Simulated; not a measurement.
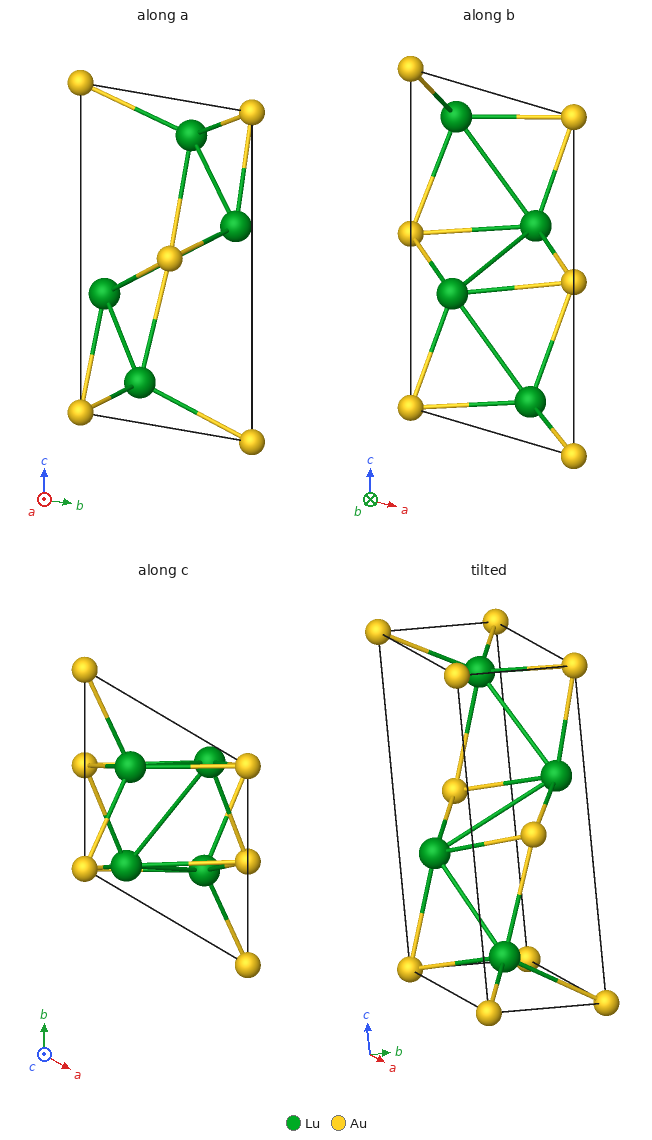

Ball-and-stick drawing of the structure, looking along the a axis, along the b axis, along the c axis and slightly off an axis. The lines enclose the unit cell; boundary atoms appear with their images.

Lattice parameters: a = 4.799 Å, b = 4.908 Å, c = 8.357 Å, α = 91.77°, β = 103.49°, γ = 119.15°. Put a along x and b in the xy plane.

Question: Transcribe the picture into a POSCAR file, with free fractional coordinates to two decimals.

Answer:
```
Lu Au
1.0
     4.799    0.000    0.000
    -2.391    4.286    0.000
    -1.949   -1.384    8.008
Lu Au
4 2
Direct
  0.77 0.91 0.65
  0.73 0.35 0.12
  0.28 0.65 0.90
  0.26 0.14 0.37
  0.00 0.00 0.00
  0.00 0.52 0.51
```

The structure was taken from a random cell made by a generator, so it need not be a real form of the compound. Earlier steps of the study may have refined or changed the cell and positions. It was set up as input for a calculation with the program.

The PBE cell relaxation behind this (6 atoms in its input) was stopped at its time limit after 6.4 min of wall time on one thread of Arm Neoverse V1, with a peak memory of 1.1 GiB. The host was shared, and the program was a development build.
